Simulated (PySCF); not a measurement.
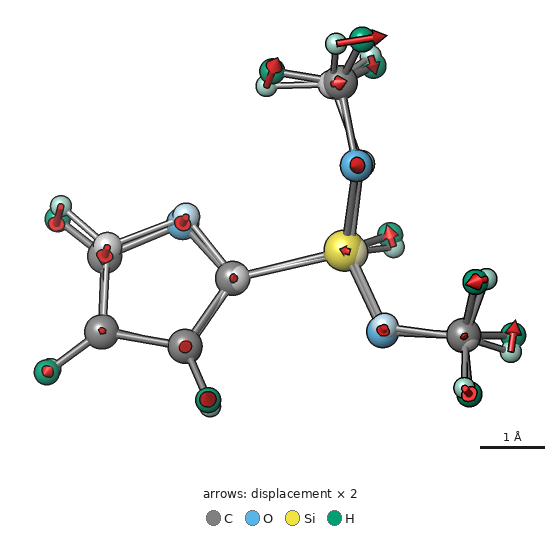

This is a relaxation of C$_{6}$H$_{10}$O$_{3}$Si. The starting structure is drawn faded, the final one solid; red arrows show the displacements, 2 times their true length. The two geometries are superimposed by the best rigid fit.

Style: ball-and-stick. Shown at a tilt.

The start comes from GFN2-xTB. Its atoms were then displaced at random by about 0.01 Å.

Theory: PBE0-D3(BJ)/def2-SVP geometry optimisation, gas phase in PySCF 2.14.0, density-fitted response routines. 

Question: Atoms of which element are displaced furthest, and by how much?

Answer: Hydrogen: up to 0.42 Å, against 0.24 Å for oxygen.

Question: What did the optimiser do to the structure, and how much energy did it gain?

Answer: The energy falls by 0.262 eV in 16 geometry steps. The largest move after the best rigid fit is that of an H atom, 0.42 Å. By element the largest moves are H 0.42 Å, O 0.24 Å, C 0.23 Å, Si 0.10 Å. Some distances before and after: O–Si 1.606 → 1.658 Å, C–H 1.065 → 1.106 Å, C–H 1.049 → 1.088 Å, C–Si 1.885 → 1.853 Å. Bond angles that change, for instance: Si–O–C 131.1° → 125.8°, C–O–Si 127.8° → 124.8°, O–C–H 114.2° → 111.8°. Among other motions, torsion angles change about C–O by about 25°. Cost: 10 min on 1 thread of Arm Neoverse N1, on a shared host.
